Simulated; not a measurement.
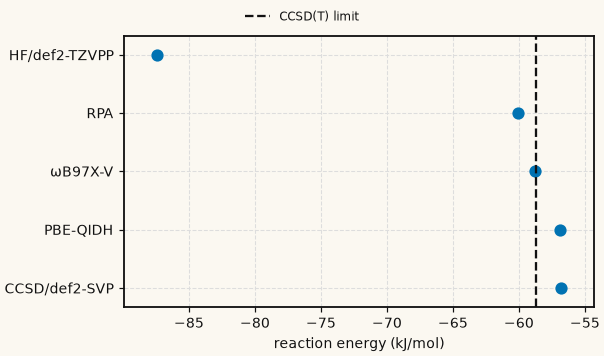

Electronic reaction energy of CH₆Cl₂GeSi ([CH3][Ge]([SiH3])([Cl])[Cl]) + AlBH₄O (O[BH][AlH2]) → AlBSiH₆O ([AlH2][BH]O[SiH3]) + CH₄Cl₂Ge ([CH3][GeH]([Cl])[Cl]) (SMILES in brackets) at several levels (functionals in def2-TZVPP unless a basis is named), isolated molecules at PBE0-D4 triple-zeta geometries, minima by their frequencies, no zero-point or thermal terms. The line is frozen-core CCSD(T) at the basis limit (MP2 extrapolated from triple and quadruple zeta, plus CCSD(T) less MP2 in a smaller set). RPA and PBE-QIDH hold a correlation term that converges slowly with the basis, so part of the distance to the limit is basis error. No dispersion term is added to PBE-QIDH. The distance of CCSD/def2-SVP to the limit includes basis error.

**What range do the values span, the line included?**

From −87.4 kJ/mol (HF/def2-TZVPP) to −56.8 kJ/mol (CCSD/def2-SVP).

**Give the values.**

```csv
level,kJ/mol,less CCSD(T) limit
HF/def2-TZVPP,−87.4,−28.7
RPA,−60.1,−1.4
ωB97X-V,−58.8,−0.1
PBE-QIDH,−56.9,1.8
CCSD/def2-SVP,−56.8,1.9
CCSD(T) limit,−58.7,0.0
```

Known limits of this run: no scalar relativity up to krypton; outer-core shells are correlated without core-valence functions, which makes the correlated values less sure; one conformer of each flexible molecule.
